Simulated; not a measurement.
# Geometry relaxation, with input and output: LaMg2

LaMg2 (6 atoms in the cell), computed with DFT, PBE, plane waves, PAW, Ueff = 2 eV on La f, no spin polarisation.

The structure was built on a prototype by a generator; it need not be a known phase. Figures and captions count atoms from 1; the log counts them from 0 in places.

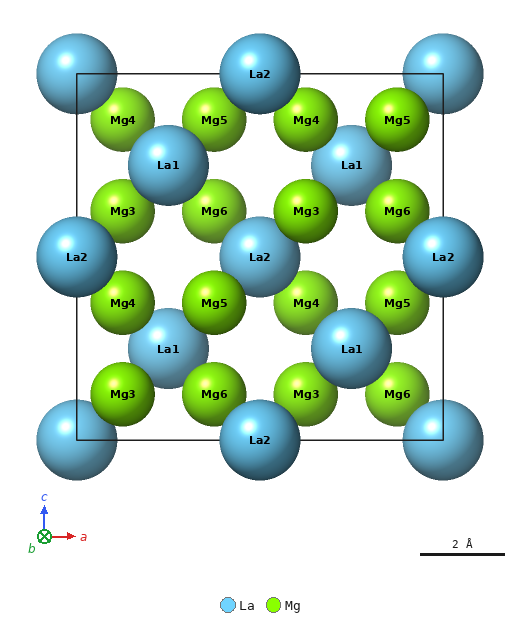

The input geometry (spheres-only view of the cell 4 times as large as that of the calculation, set on its symmetry axes, along the b axis; atoms are numbered from 1 in the order of the input).

## Results in brief

| quantity | value |
| --- | --- |
| outcome | converged |
| space group (tolerance 0.01 Å) | Fd-3m (227) |
| electrons treated | 62 |
| free energy | −20195.9714 eV |
| Fermi energy | 7.704 eV |
| gap on the k-point mesh | none (metallic) |
| pressure | 0.01 GPa |
| final volume | 170.37 Å³ |
| largest force (length of the vector) at the end | under 0.001 eV/Å |
| final cell | a = 6.223 Å, b = 6.223 Å, c = 6.223 Å, α = 60.00°, β = 60.00°, γ = 60.00° |
| hardware | 4 threads of Arm Neoverse V1, 24 GiB of memory available, shared host |
| wall time | 13 s (CPU time 48 s) |
| peak memory | 0.74 GiB |

## Notes

Settings chosen away from the usual ones: accuracy set to low; scf.mixing.preconditioner set to ldos; hamiltonian.hubbard set to {"sites": [{"species": "La", "l": "f", "u_eff": 2.0}], "double_counting": "fll"}; basis.ecutwfc removed. These settings are looser than, or depart from, a standard set-up, so the numbers are not reference values for this system. The input asks for low accuracy.

## Input
```yaml
crystal:
  lattice:
    - [0.0, 4.3934993537, 4.3934993537]
    - [4.3934993537, 0.0, 4.3934993537]
    - [4.3934993537, 4.3934993537, 0.0]
  atoms:
    - { symbol: La, position: [0.75, 0.75, 0.75] }
    - { symbol: La, position: [0.5, 0.5, 0.5] }
    - { symbol: Mg, position: [0.125, 0.125, 0.125] }
    - { symbol: Mg, position: [0.625, 0.125, 0.125] }
    - { symbol: Mg, position: [0.125, 0.625, 0.125] }
    - { symbol: Mg, position: [0.125, 0.125, 0.625] }
kpoints:
  mp_grid: { grid: [8, 8, 8] }
hamiltonian:
  xc: pbe
  hubbard: { sites: [{ species: La, l: f, u_eff: 2.0 }], double_counting: fll }
scf:
  occupations: { method: gaussian, width: 0.1 }
  mixing: { preconditioner: ldos }
output:
  forces: true
  eigenvalues: true
  stress: true
relax:
  adjacent_minimum: "off"
  f_tol: 0.005
  max_steps: 80
  cell: { stress_tol: 0.05 }
accuracy: low
```

Command:
```bash
dft run input.yaml --threads 4 --pin off --max-ram 10240MiB --backend cpu --events-out ev --progress --plain --runs-dir out
```

## Log
```
The last accepted step is kept in [file] (removed where the run ends without a failure and the disk answers)
La: projections on atomic orbitals take those of the free atom [Kr 4d10] 4f0 5s2 5p6 5d1 6s2, of charge +0.00 (hamiltonian.pseudopotentials.projection_atoms); the dataset's partial waves leave at most 1.9e-5 of an orbital's norm unspanned inside its sphere
Mg: projections on atomic orbitals take those of the free atom [He] 2s2 2p6 3s2, of charge +0.00 (hamiltonian.pseudopotentials.projection_atoms); the dataset's partial waves leave at most 2.0e-8 of an orbital's norm unspanned inside its sphere
Engine: dft, aarch64-unknown-linux-gnu
Pseudopotentials: kind: paw
Pseudopotential: La, paw, valence charge 11, recommended cutoff 420 eV (normal), La.paw
Pseudopotential: Mg, paw, valence charge 10, recommended cutoff 420 eV (normal), Mg.paw
Functional definition: PBE
  parameter kappa = 0.804
  parameter beta = 0.06672455060314922
  exchange = pbe_x(kappa = kappa, mu = beta*pi^2/3)
  correlation = pbe_c(beta = beta)
Crystal: 6 atoms, lattice volume = 169.614 Å³
Basis set: ecut = 420 eV, 3287 PW (Γ), exchange–correlation on 90×90×90 points (8 copies of the dense FFT grid, shifted against one another)
Bands: 38, of which v1, the nominal top of the filled ones, is band 31 counted from 1 (30 counted from 0)
Symmetry: 48 space group operations
Space group: Fd-3m (ITA 227), of the structure as read, at distance tolerance 5.5e-5 Å
k-points: 29 of 512
Non-local potential: La, projectors of the file, l = 0: 3, l = 1: 2, l = 2: 2, l = 3: 3
Non-local potential: Mg, projectors of the file, l = 0: 3, l = 1: 2, l = 2: 1
PAW form: soft (Blöchl's): semilocal exchange-correlation on the pseudo side does not see the compensation charge
PAW one-centre angular grid: La, 590 points (default); XC on 64 Gauss nodes
PAW one-centre angular grid: Mg, 110 points (default); XC on 64 Gauss nodes
Initial density: superposition of atomic densities (chi_scale 0.1, normalization cell, long waves kept (reshape's long-wave potential 0.00 eV rms))
Initial wavefunctions: pseudopotential atomic-orbital guess
Functional: x = pbe(κ = 0.804, μ = 0.2195149727645171), c = pbe(β = 0.06672455060314922)
SCF iter   1: F=—  HF=-20196.674447 eV  |F-HF|=—  |Δ(HF+E_count)|=         —  Δρ=2.28e-2  dr2=2.79e0  ethr=3.10e-3  ⟨swp⟩=9.4  Hψ=5318  notcnv=0
SCF iter   2: F=—  HF=-20196.008063 eV  |F-HF|=—  |Δ(HF+E_count)|=   6.66e-1  Δρ=7.55e-3  dr2=8.70e-2  ethr=3.10e-3  ⟨swp⟩=5.2  Hψ=2475  notcnv=0  defer=24
SCF iter   3: F=—  HF=-20195.974203 eV  |F-HF|=—  |Δ(HF+E_count)|=   3.39e-2  Δρ=2.64e-3  dr2=8.22e-3  ethr=1.40e-4  ⟨swp⟩=4.5  Hψ=2383  notcnv=0  defer=24
SCF iter   4: F=—  HF=-20195.970644 eV  |F-HF|=—  |Δ(HF+E_count)|=   3.56e-3  Δρ=9.98e-4  dr2=1.75e-3  ethr=1.33e-5  ⟨swp⟩=2.0  Hψ=2109  notcnv=0  defer=28
SCF iter   5: F=—  HF=-20195.970906 eV  |F-HF|=—  |Δ(HF+E_count)|=   2.61e-4  Δρ=3.59e-4  dr2=3.73e-4  ethr=2.83e-6  ⟨swp⟩=1.0  Hψ=1074  notcnv=0  defer=28
SCF iter   6: F=—  HF=-20195.970919 eV  |F-HF|=—  |Δ(HF+E_count)|=   1.30e-5  Δρ=1.05e-4  dr2=2.66e-5  ethr=6.02e-7  ⟨swp⟩=2.0  Hψ=1285  notcnv=0  defer=28
SCF iter   7: F=—  HF=-20195.970977 eV  |F-HF|=—  |Δ(HF+E_count)|=   5.82e-5  Δρ=2.55e-5  dr2=1.54e-6  ethr=4.30e-8  ⟨swp⟩=2.0  Hψ=1451  notcnv=0  defer=28
SCF iter   8: F=-20195.970977 eV  HF=-20195.970977 eV  |F-HF|=2.95e-9  |Δ(HF+E_count)|=   9.32e-8  Δρ=4.73e-6  dr2=4.38e-8  ethr=1.61e-10  ⟨swp⟩=13.5  Hψ=6091  notcnv=0
SCF 1 converged in 8 iterations: F = -20195.970977 eV  dr2 = 4.38e-8
  greatest PAW one-centre occupation: 1.000 electrons in one spin orbital (limit 2), on the Mg atom at site 5 (counted from 0), in its partial waves of l = 0
relax step   1: F+E_penalty+E_count = -20195.97097703 eV  Δ(F+E_penalty+E_count) = +0.000e0 eV  max|allowed force component| = 1.619e-17 eV/Å  Δτ_max = 0.0000 Å  P = +0.176 GPa  Ω = 169.614 Å³  (8 SCF iters, dr2 threshold 1.00e-7 eV, accepted)
Crystal: 6 atoms, lattice volume = 170.370 Å³
Basis set: ecut = 420 eV, 3383 PW (Γ), exchange–correlation on 90×90×90 points (8 copies of the dense FFT grid, shifted against one another)
Initial density: handed on by an earlier stage of this run
Initial wavefunctions: those handed on with the density
iter 1 solved again at ethr=1.30e-7 eV; its pass at ethr=3.10e-3 eV (dr2=8.09e-5 eV) is discarded
SCF iter   1: F=—  HF=-20195.971384 eV  |F-HF|=—  |Δ(HF+E_count)|=         —  Δρ=1.34e-4  dr2=9.02e-5  ethr=1.30e-7  ⟨swp⟩=2.9  Hψ=6476  notcnv=0
SCF iter   2: F=—  HF=-20195.971364 eV  |F-HF|=—  |Δ(HF+E_count)|=   2.05e-5  Δρ=4.49e-5  dr2=5.51e-6  ethr=1.30e-7  ⟨swp⟩=2.0  Hψ=1317  notcnv=0
SCF iter   3: F=—  HF=-20195.971412 eV  |F-HF|=—  |Δ(HF+E_count)|=   4.81e-5  Δρ=1.60e-5  dr2=4.40e-7  ethr=8.88e-9  ⟨swp⟩=3.0  Hψ=2204  notcnv=0
SCF iter   4: F=-20195.971412 eV  HF=-20195.971412 eV  |F-HF|=8.79e-9  |Δ(HF+E_count)|=   1.61e-7  Δρ=4.66e-6  dr2=2.95e-8  ethr=1.25e-10  ⟨swp⟩=8.0  Hψ=5445  notcnv=0
SCF 2 converged in 4 iterations: F = -20195.971412 eV  dr2 = 2.95e-8
relax step   2: F+E_penalty+E_count = -20195.97141198 eV  Δ(F+E_penalty+E_count) = -4.350e-4 eV  max|allowed force component| = 2.236e-17 eV/Å  Δτ_max = 0.0000 Å  P = +0.015 GPa  Ω = 170.370 Å³  energy of the carried Pulay correction = -1.390e-5 eV  (4 SCF iters, dr2 threshold 7.74e-8 eV, accepted)
Initial wavefunctions: pseudopotential atomic-orbital guess (no wavefunctions were taken with the density)
iter 1 solved again at ethr=2.24e-6 eV; its pass at ethr=3.10e-3 eV (dr2=1.39e-3 eV) is discarded
SCF iter   1: F=—  HF=-20195.971360 eV  |F-HF|=—  |Δ(HF+E_count)|=         —  Δρ=3.10e-5  dr2=6.28e-8  ethr=2.24e-6  ⟨swp⟩=3.0  Hψ=7581  notcnv=0
eigensolver tolerance schedule: the retry pair's looser diagonalisation over-reported the residual by 22063.11 of it (diagonalisation noise at an unbounded share of the residual, at the tolerance the schedule requests for it); recorded, not acted on — ethr = c·dr2/N_el stays at c = 1.0e-1
SCF iter   2: F=—  HF=-20195.971424 eV  |F-HF|=—  |Δ(HF+E_count)|=   6.37e-5  Δρ=2.52e-6  dr2=1.39e-8  ethr=1.01e-10  ⟨swp⟩=3.9  Hψ=3084  notcnv=0
SCF iter   3: F=—  HF=-20195.971424 eV  |F-HF|=—  |Δ(HF+E_count)|=  8.48e-10  Δρ=8.89e-7  dr2=1.84e-9  ethr=2.23e-11  ⟨swp⟩=3.0  Hψ=2062  notcnv=0
SCF iter   4: F=—  HF=-20195.971424 eV  |F-HF|=—  |Δ(HF+E_count)|=   9.55e-9  Δρ=1.20e-6  dr2=6.47e-10  ethr=2.98e-12  ⟨swp⟩=2.0  Hψ=1566  notcnv=0
SCF iter   5: F=-20195.971424 eV  HF=-20195.971424 eV  |F-HF|=3.93e-10  |Δ(HF+E_count)|=   8.78e-9  Δρ=2.73e-7  dr2=5.55e-11  ethr=1.00e-12  ⟨swp⟩=7.8  Hψ=5229  notcnv=0
SCF 3 converged in 5 iterations: F = -20195.971424 eV  dr2 = 5.55e-11
relax step   3: F+E_penalty+E_count = -20195.97142382 eV  Δ(F+E_penalty+E_count) = -1.184e-5 eV  max|allowed force component| = 2.853e-17 eV/Å  Δτ_max = 0.0000 Å  P = +0.015 GPa  Ω = 170.370 Å³  stress off target by 1.49e-2 GPa  SCF on the basis re-selected at this cell (its energy is not comparable with the rows above)  (5 SCF iters)
```

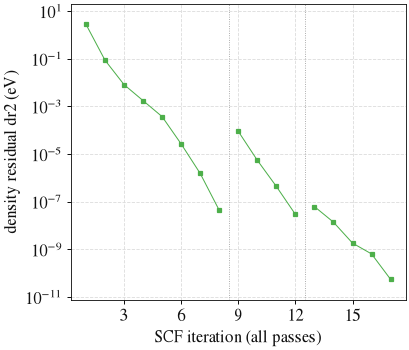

Convergence of the self-consistent field: density residual dr2 against the SCF iteration. The dotted lines part the SCF passes of the relaxation: geometry steps, rejected trials and re-solves on a re-selected basis. The passes take 8, 4 and 5 iterations.

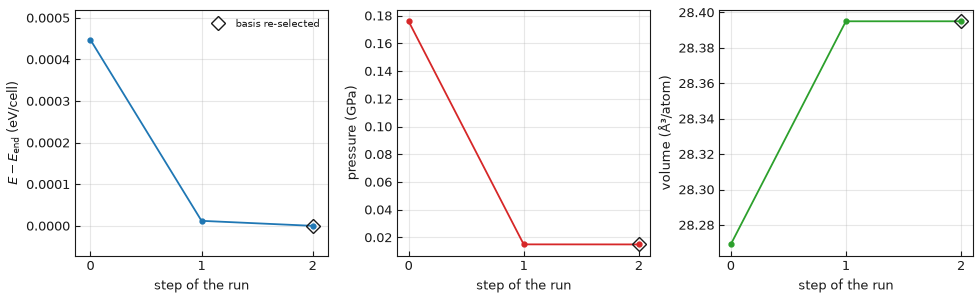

Progress of the relaxation, step by step (the first geometry is step 0 here and step 1 in the log). Over 1 geometry step the energy falls by 0.4 meV per cell of the calculation. All forces vanish by symmetry, so only the cell relaxes. Pressure: 0.18 GPa at the start and 0.01 GPa at the end. No atom moves by more than 0.005 Å relative to the cell. A last SCF at the same geometry on a re-selected plane-wave basis shifts the energy by next to nothing (0.0 meV per cell of the calculation).

```
basis re-selected at this cell: Δ(F+E_penalty+E_count) = -1.184e-5 eV, ΔP = -0.000 GPa vs the last step (what re-selecting the basis moved, of the pressure what is left beyond the Pulay correction that the steps carried, after the strain that the cell walked since its last selection, with what the two solves' SCF thresholds leave and, on support functions, any second-order correction that the steps lacked; it is no measure of the basis error at this ecutwfc). This SCF's stress stands 1.49e-2 GPa from its target on what of the cell is left free (relax.cell.stress_tol is 5.00e-2 GPa) and its largest allowed force component is 2.85e-17 eV/Å (relax.f_tol is 5.00e-3 eV/Å): within both
SCF converged after 5 iterations
Free energy (F): -20195.971424 eV
Harris-Foulkes:  -20195.971424 eV  (|F-HF|=3.93e-10)
Internal energy: -20195.940510 eV  (E = F + TS)
E sigma→0 (E₀):  -20195.955967 eV
Entropy (-TS):   -0.030914 eV (-5.152 meV/atom)
Fermi energy:    7.703578 eV
--- Per-component energies (eV) ---
  E_band       = -1500.446811
  E_kinetic    = 682.383234
  E_local      = -7358.281523  (includes V_loc(G=0)·N_el)
  E_nonlocal   = 569.444964
  E_hartree    = 2641.143503
  E_xc         = -391.698853
  E_vxc        = -440.771159  (∫ρ·V_xc dr)
  E_hubbard    = 0.144348  (on-site DFT+U / exact-exchange correction)
  E_vhub       = 0.143510  (the Hubbard potential's part of the band-sum identity)
  E_paw        = -11999.404643  (= ΣΔE_a)
  E_vpaw       = -235.652927  (= ΣTr[D̂ρ^β])
  E_aug_tail   = -0.000015  (compensation charges beyond the density's cutoff)
  E_ewald      = -4339.671526
  E_smearing   = -0.030914  (= −TS)
  E_closure    = 0.000000  (closes the sum)
  Σ components = -20195.971424   (vs F -20195.971424, Δ=0.00e0)
--- Forces (eV/Å), atoms counted from 1 ---
  atom   1  La     0.00000000     0.00000000    -0.00000000
  atom   2  La    -0.00000000    -0.00000000     0.00000000
  atom   3  Mg     0.00000000     0.00000000     0.00000000
  atom   4  Mg    -0.00000000     0.00000000    -0.00000000
  atom   5  Mg    -0.00000000    -0.00000000    -0.00000000
  atom   6  Mg    -0.00000000     0.00000000     0.00000000
  max |Σ_I F_I| component: 9.25e-18 eV/Å
--- Stress (GPa, compression-positive) ---
        0.014910      -0.000000      -0.000000
       -0.000000       0.014910      -0.000000
        0.000000      -0.000000       0.014910
  P = ⅓ Tr σ = 0.0149 GPa (0.149 kbar)
--- Band table (eV; the first three rows and the last of 29) ---
  k-point 0: bands = ["-67.7884", "-67.7856", "-67.7856", "-67.7856", "-34.5824", "-34.5554", "-34.5554", "-34.5554", "-34.5358", "-34.5358", "-34.5301", "-34.5301", "-34.5301", "-34.5236", "-34.5236", "-34.5236", "-25.4911", "-25.3879", "-9.2557", "-9.2557", "-9.2557", "-8.9453", "-8.9453", "-8.9453", "2.0953", "6.6602", "6.6602", "6.8026", "6.8202", "6.8202", "6.8202", "7.1025", "7.1025", "7.1025", "9.2290", "9.7611", "9.7611", "9.7611"]
  k-point 1: bands = ["-67.7883", "-67.7857", "-67.7856", "-67.7856", "-34.5816", "-34.5558", "-34.5552", "-34.5552", "-34.5356", "-34.5356", "-34.5307", "-34.5302", "-34.5302", "-34.5240", "-34.5240", "-34.5236", "-25.4883", "-25.3908", "-9.2620", "-9.2620", "-9.2566", "-8.9464", "-8.9388", "-8.9388", "2.2048", "6.0449", "6.3646", "6.3646", "6.8392", "7.0817", "7.0817", "7.2635", "7.2635", "7.6270", "9.4490", "9.7291", "9.7291", "9.7634"]
  k-point 2: bands = ["-67.7881", "-67.7859", "-67.7856", "-67.7856", "-34.5792", "-34.5567", "-34.5546", "-34.5546", "-34.5350", "-34.5350", "-34.5320", "-34.5303", "-34.5303", "-34.5251", "-34.5251", "-34.5236", "-25.4804", "-25.3989", "-9.2762", "-9.2762", "-9.2597", "-8.9478", "-8.9242", "-8.9242", "2.5170", "5.2355", "6.1057", "6.1057", "6.5955", "7.2107", "7.2107", "7.7188", "7.7188", "8.2952", "9.5042", "9.6682", "9.6682", "9.7625"]
  k-point 28: bands = ["-67.7871", "-67.7871", "-67.7856", "-67.7856", "-34.5674", "-34.5674", "-34.5521", "-34.5521", "-34.5347", "-34.5347", "-34.5318", "-34.5318", "-34.5285", "-34.5285", "-34.5263", "-34.5263", "-25.4399", "-25.4399", "-9.3371", "-9.3371", "-9.1049", "-9.1049", "-8.8660", "-8.8660", "3.8673", "3.8673", "5.5744", "5.5744", "7.0395", "7.0395", "8.1756", "8.1756", "8.2765", "8.2765", "9.0194", "9.0194", "9.3952", "9.3952"]
Occupation matrices written to [file]
--- Relaxed structure (2 steps of the walk, 2 accepted, 1 SCFs on fresh bases) ---
  F+E_penalty+E_count = -20195.97142382 eV   max|allowed force component| = 2.853e-17 eV/Å   (the final SCF, on the basis selected at the relaxed cell)
  cell:  # Å, volume = 170.3699 Å³
    - [-4.538065716797635e-35, 4.400016023825308, 4.400016023825308]
    - [4.400016023825308, -3.6622986486437056e-35, 4.400016023825308]
    - [4.400016023825308, 4.400016023825308, 1.9903797003498398e-35]
  atoms:
    - { symbol: La, position: [0.75, 0.75, 0.75] }
    - { symbol: La, position: [0.5, 0.5, 0.5] }
    - { symbol: Mg, position: [0.125, 0.125, 0.125] }
    - { symbol: Mg, position: [0.6250000000000001, 0.125, 0.12499999999999994] }
    - { symbol: Mg, position: [0.125, 0.6250000000000001, 0.12499999999999994] }
    - { symbol: Mg, position: [0.125, 0.125, 0.6250000000000001] }
```

## Trajectory as extended XYZ (Å, eV, eV/Å), 3 frames, from step=1 to step=3
```
6
Lattice="0.0000 4.3935 4.3935 4.3935 0.0000 4.3935 4.3935 4.3935 0.0000" Properties=species:S:1:pos:R:3:forces:R:3 step=1 energy=-20195.97098 pressure_GPa=0.18
La    6.5902    6.5902    6.5902    0.0000   0.0000   0.0000
La    4.3935    4.3935    4.3935    0.0000   0.0000   0.0000
Mg    1.0984    1.0984    1.0984    0.0000   0.0000   0.0000
Mg    1.0984    3.2951    3.2951    0.0000   0.0000   0.0000
Mg    3.2951    1.0984    3.2951    0.0000   0.0000   0.0000
Mg    3.2951    3.2951    1.0984    0.0000   0.0000   0.0000
6
Lattice="0.0000 4.4000 4.4000 4.4000 0.0000 4.4000 4.4000 4.4000 0.0000" Properties=species:S:1:pos:R:3:forces:R:3 step=2 energy=-20195.97141 pressure_GPa=0.01
La    6.6000    6.6000    6.6000    0.0000   0.0000   0.0000
La    4.4000    4.4000    4.4000    0.0000   0.0000   0.0000
Mg    1.1000    1.1000    1.1000    0.0000   0.0000   0.0000
Mg    1.1000    3.3000    3.3000    0.0000   0.0000   0.0000
Mg    3.3000    1.1000    3.3000    0.0000   0.0000   0.0000
Mg    3.3000    3.3000    1.1000    0.0000   0.0000   0.0000
6
Lattice="0.0000 4.4000 4.4000 4.4000 0.0000 4.4000 4.4000 4.4000 0.0000" Properties=species:S:1:pos:R:3:forces:R:3 step=3 energy=-20195.97142 pressure_GPa=0.01
La    6.6000    6.6000    6.6000    0.0000   0.0000   0.0000
La    4.4000    4.4000    4.4000    0.0000   0.0000   0.0000
Mg    1.1000    1.1000    1.1000    0.0000   0.0000   0.0000
Mg    1.1000    3.3000    3.3000    0.0000   0.0000   0.0000
Mg    3.3000    1.1000    3.3000    0.0000   0.0000   0.0000
Mg    3.3000    3.3000    1.1000    0.0000   0.0000   0.0000
```
